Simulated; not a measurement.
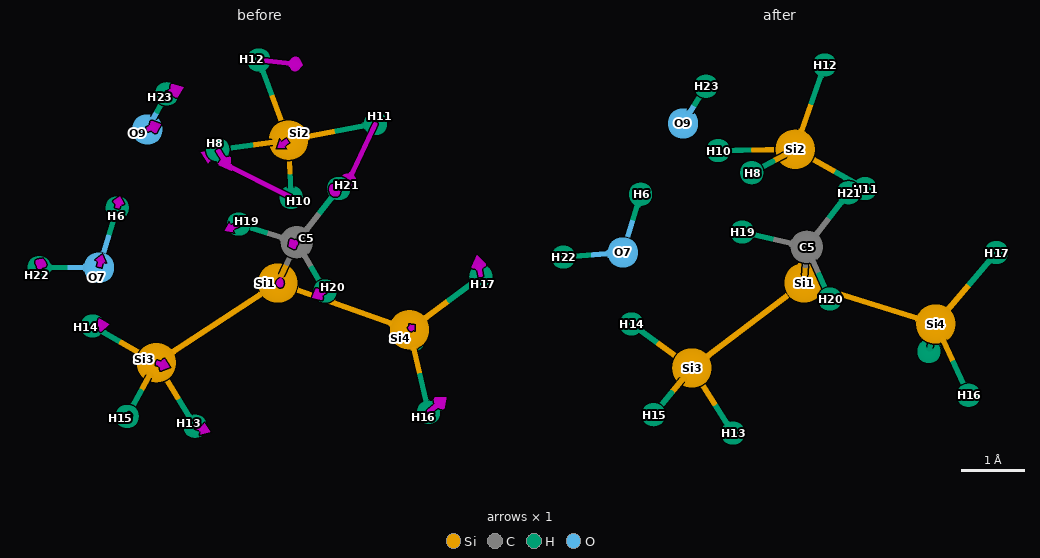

The structure of CH₁₆O₂Si₄ before (left) and after (right) a constrained relaxation, at one scale. The purple arrows give the displacements, at their true length.

Style: ball-and-stick. Shown at a tilt.

The reaction that was planned forms Si1–O7, H6–O9, Si2–H8 and breaks Si1–Si2, H6–O7, H8–O9 (atoms numbered from 1 in input order).

Level of theory: RKS PBE0-D4/def2-SVP. (held fixed: the distance between atoms 1 (Si) and 7 (O), the distance between atoms 6 (H) and 9 (O), the distance between atoms 2 (Si) and 8 (H), the distance between atoms 1 (Si) and 2 (Si), the distance between atoms 6 (H) and 7 (O), the distance between atoms 8 (H) and 9 (O), counting from 1; force threshold 0.04 eV/Å; at most 150 steps)

Describe what moved and what it gained.

After 24 geometry steps the energy has fallen by 14.1 kcal/mol. The largest force component left free by the constraints goes from 1.1 to 0.037 eV/Å. The largest moves after the best rigid fit, 1.69 Å, are those of H atoms. Largest moves by element: H 1.69 Å, O 0.32 Å, Si 0.29 Å, C 0.24 Å. Some distances before and after: O–Si 2.993 → 2.586 Å, H–Si 2.393 → 2.000 Å, O–Si 2.315 → 2.659 Å, C–Si 1.918 → 1.877 Å. Among the angles between lasting bonds that change: H–Si–H 122.0° → 98.1°, H–Si–H 117.8° → 132.9°, H–Si–H 105.1° → 115.8°. The run took about 80 s of wall time on a shared GPU.

Hardware: one NVIDIA H100 GPU, with 4 threads of AMD EPYC 7R13. The host and GPU were shared, and the program was a development build.
